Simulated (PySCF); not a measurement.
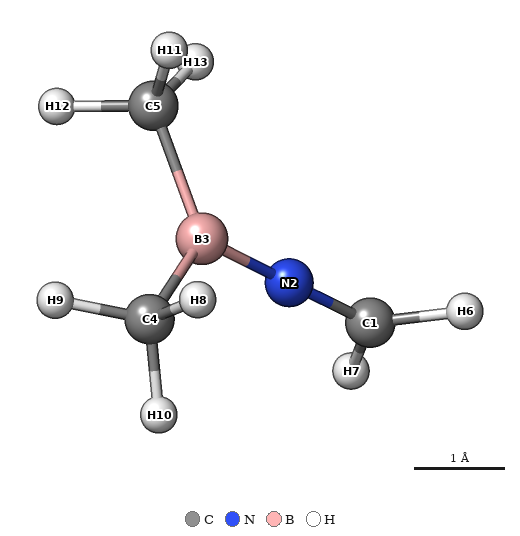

**Figure 1.** The structure as given in the input (ball-and-stick view, seen at a tilt; atoms are numbered from 1 in the order of the input).

**C₃H₈BN: excited-state calculation**

C₃H₈BN, SMILES C=NB(C)C, computed with TDDFT PBE0/def2-SVPD, vertical, gas phase, core orbitals frozen in the response (PySCF 2.14.0).

The geometry comes from this level: GFN2-xTB.

## Input file
```
{"job": {"kind": "uv", "xc": "PBE0", "basis": "def2-SVPD", "nstates": 6, "ntriplets": 2}, "charge": 0, "multiplicity": 1}
C      1.703543    -1.498561     0.696260
N      0.819919    -0.716331     0.320059
B     -0.138533     0.133159    -0.076953
C     -1.396619    -0.419226    -0.890442
C     -0.025466     1.681458     0.293114
H      1.644868    -2.010809     1.655889
H      2.579495    -1.711095     0.084784
H     -2.208092    -0.648966    -0.202542
H     -1.774074     0.317007    -1.594944
H     -1.172753    -1.329849    -1.439987
H     -0.866105     1.985409     0.912918
H     -0.058198     2.293160    -0.605551
H      0.887626     1.925132     0.829667
```

The first line tells a small driver script what to run in PySCF; the rest is the geometry in Å.

Run on 1 CPU thread, shared host.

Command:
```bash
OMP_NUM_THREADS=1 python <driver script> task.json out
```

## Log
```
coarse grid: 10368 points
cycle   1  E = -198.2788659565  dE =  4.016e-01  |g| = 5.026e-01  |ddm| = 5.288e+00
cycle   2  E = -198.1923874867  dE =  8.648e-02  |g| = 7.743e-01  |ddm| = 1.266e+00
cycle   3  E = -198.3472665733  dE = -1.549e-01  |g| = 1.152e-01  |ddm| = 7.976e-01
cycle   4  E = -198.3501750140  dE = -2.908e-03  |g| = 3.267e-02  |ddm| = 1.415e-01
cycle   5  E = -198.3503670502  dE = -1.920e-04  |g| = 1.317e-02  |ddm| = 4.811e-02
cycle   6  E = -198.3504129435  dE = -4.589e-05  |g| = 1.634e-03  |ddm| = 1.727e-02
cycle   7  E = -198.3504135125  dE = -5.690e-07  |g| = 3.222e-04  |ddm| = 2.164e-03
final grid: 98800 points
cycle   8  E = -198.3760139211  dE = -2.629e-05  |g| = 7.315e-03  |ddm| = 8.283e-02
cycle   9  E = -198.3760100431  dE =  3.878e-06  |g| = 8.322e-03  |ddm| = 1.951e-02
cycle  10  E = -198.3760275441  dE = -1.750e-05  |g| = 1.553e-03  |ddm| = 9.265e-03
cycle  11  E = -198.3760280998  dE = -5.557e-07  |g| = 1.358e-04  |ddm| = 1.460e-03
cycle  12  E = -198.3760281024  dE = -2.600e-09  |g| = 8.725e-05  |ddm| = 2.752e-04
cycle  13  E = -198.3760281044  dE = -1.943e-09  |g| = 1.417e-05  |ddm| = 1.114e-04
cycle  14  E = -198.3760281044  dE = -5.343e-11  |g| = 2.464e-06  |ddm| = 2.226e-05
```

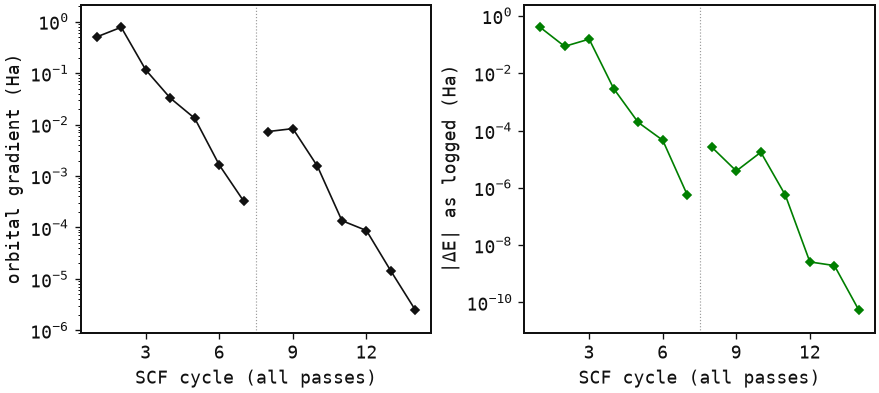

**Figure 2.** Convergence of the self-consistent field: orbital gradient and size of the energy change against the SCF cycle. The dotted line marks the change from a coarse to the final integration grid. The first 7 cycles use a coarse grid, the final grid takes over at cycle 8, and the field converges after 14 cycles in all.

```
converged SCF energy = -198.3760281044

Static polarisability (au): isotropic 63.713, principal 47.491 55.822 87.825

Singlet excitations
state   eV       nm        f      main configurations
  1   4.6725    265.3   0.00001   H->L 0.99
  2   6.5702    188.7   0.14411   H-1->L 0.88, H->L+2 0.09
  3   6.8207    181.8   0.00237   H->L+1 0.97
  4   7.4448    166.5   0.00540   H-1->L+2 0.83, H-1->L+1 0.15
  5   7.5197    164.9   0.04466   H-1->L+1 0.84, H-1->L+2 0.15
  6   7.7214    160.6   0.06931   H->L+3 0.84, H->L+2 0.13

Triplet excitations (Tamm-Dancoff, eV): 4.0863 4.7561
```

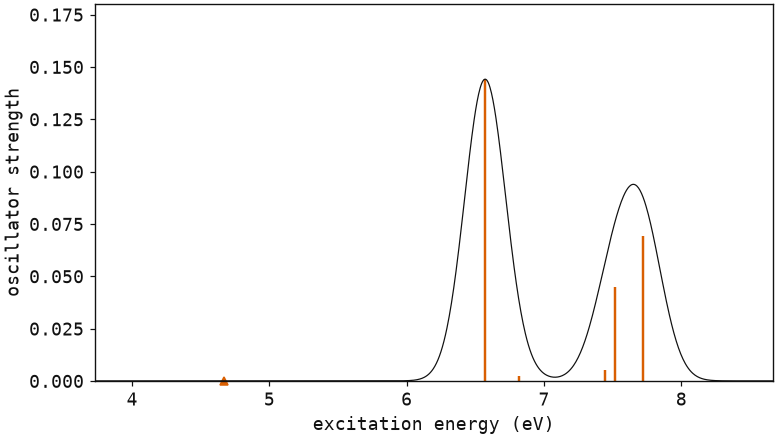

**Figure 3.** Computed excitations as sticks (degenerate states added up, dark ones marked on the axis), with a Gaussian envelope of 0.35 eV full width at half maximum, scaled to the tallest. Of the 6 states the lowest lies at 4.67 eV (f = 0.000); the strongest line is at 6.57 eV, or 189 nm (f = 0.144).

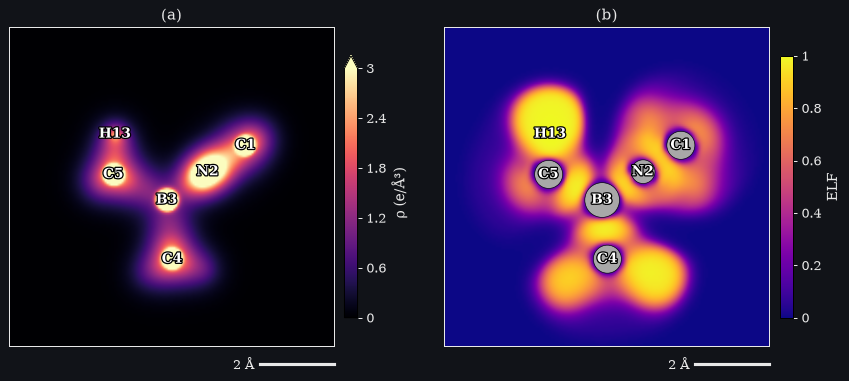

**Figure 4.** (a) total electron density; (b) ELF on the plane of atoms B3, C5 and H13. Grey discs, where drawn, cover atomic cores. The section cuts through C, N, B and H sites.

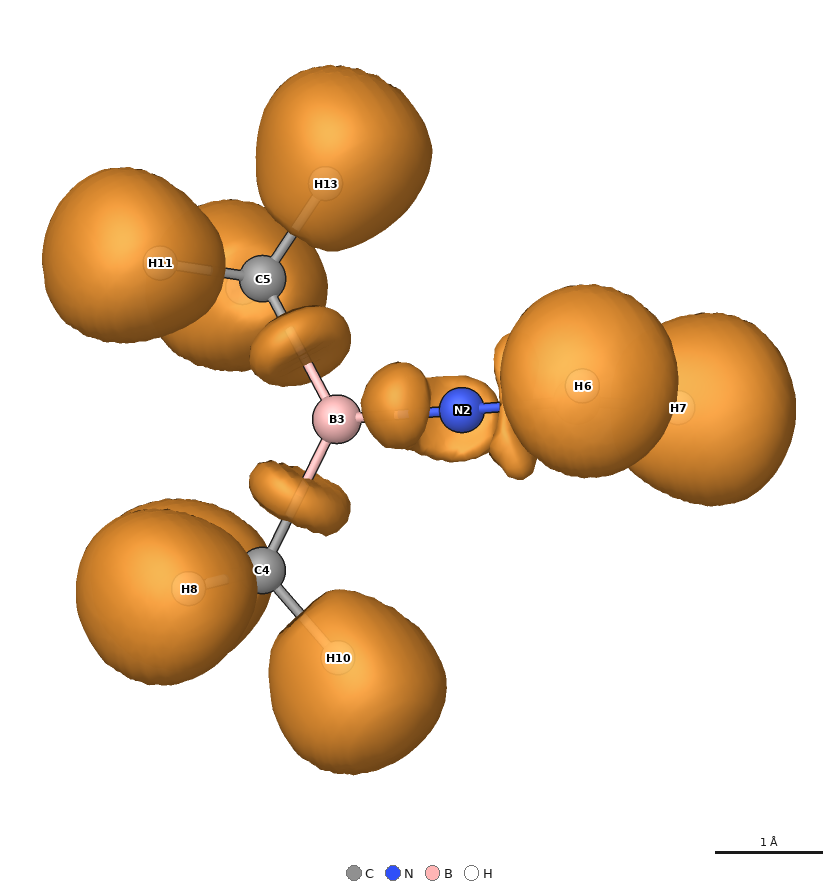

**Figure 5.** Isosurface of the electron localisation function at 0.85 (orange), seen at a tilt. Only the valence region is drawn (cores and ρ < 0.01 e/Å³ removed). The ELF exceeds this value in two regions between bonded B–C atoms (shared pairs), one region between bonded B–N atoms (shared pairs), one region between bonded C–N atoms (shared pairs) and eight regions around hydrogen nuclei. Profiles from the grid: C–N (1.24 Å): the ELF peaks at about 0.90 between the atoms (a multiple bond by its length, whose ELF region spreads away from the axis). B–N (1.34 Å): the ELF peaks at about 0.90 between the atoms, which marks a polar covalent bond.

## Key numbers

```csv
quantity,value
outcome,converged
total energy,−198.376028 hartree
HOMO,−7.49 eV
LUMO,−0.68 eV
dipole moment,1.49 D
mean polarisability,63.71 a.u.
lowest singlet excitation,4.67 eV
wall time,18 s
peak memory,0.72 GiB
```

Hardware: one thread of Arm Neoverse V1. The machine was shared with other jobs.
